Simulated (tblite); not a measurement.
Relaxed scan, with input and output: C2H9MoN3

The run: relaxed scan of C2H9MoN3 (Mo(CMe)(NH2)3), SMILES C[C]#[Mo]([NH2])([NH2])[NH2]. Method and program: GFN2-xTB relaxed scan under a harmonic restraint, gas phase (tblite 0.8.0).

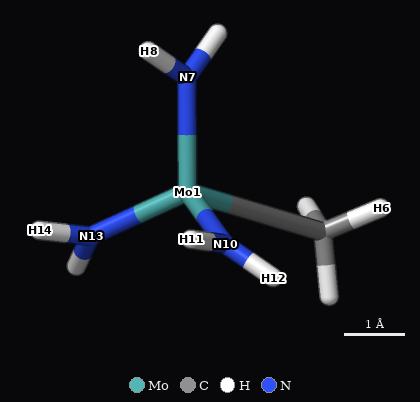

The structure as given in the input (stick view, seen at a tilt; atoms are numbered from 1 in the order of the input). Sticks mark near contacts. Bond lengths as drawn: C–C 1.46 Å, C–H 1.09 Å, C–Mo 1.83 Å, H–N 1.02 to 1.03 Å and Mo–N 1.93 Å.

## Input file
```
{"job": {"xc": "GFN2-xTB", "basis": "xTB", "coordinate": [["t", [1, 0, 12, 13], 0.16666666666666666], ["t", [1, 0, 12, 14], 0.16666666666666666], ["t", [6, 0, 12, 13], 0.16666666666666666], ["t", [6, 0, 12, 14], 0.16666666666666666], ["t", [9, 0, 12, 13], 0.16666666666666666], ["t", [9, 0, 12, 14], 0.16666666666666666]], "kind": "drive"}, "charge": 0, "multiplicity": 1}
Mo    -0.002408     0.000507    -0.691039
C      0.004514     0.001033     1.137263
C      0.008939     0.000474     2.594154
H     -1.009939     0.046882     2.984947
H      0.479815    -0.906505     2.979721
H      0.560252     0.860555     2.980574
N      1.863313    -0.036983    -1.181989
H      2.104507    -0.041559    -2.182710
H      2.734190    -0.054920    -0.658612
N     -0.906560     1.635695    -1.172077
H     -1.028480     1.849614    -2.171610
H     -1.324195     2.396727    -0.643814
N     -0.970305    -1.597131    -1.174187
H     -1.099586    -1.804144    -2.174266
H     -1.418459    -2.342254    -0.648256
```

The first line tells a small driver script what to run in tblite; the rest is the geometry in Å.

Run on 1 CPU thread, shared host.

Command:
```bash
OMP_NUM_THREADS=1 python <driver script> task.json out
```

## What the program printed
```
point  coordinate     E/eV
  0     44.600     -534.37379
  1     59.300     -534.31654
  2     74.200     -534.23604
  3     89.500     -534.16140
  4    104.700     -534.11787
  5    120.000     -534.10427
  6    135.200     -534.11636
  7    150.500     -534.16030
  8    165.700     -534.23484
  9    180.600     -534.31683
 10    195.300     -534.37231
 11    210.000     -534.39355
```

## Results in brief

```json
{"quantity": "outcome", "value": "converged"}
{"quantity": "wall time", "value": "1.9 s"}
{"quantity": "peak memory", "value": "0.18 GiB"}
```

Hardware used: one thread of Arm Neoverse V1. The machine was shared with other jobs.
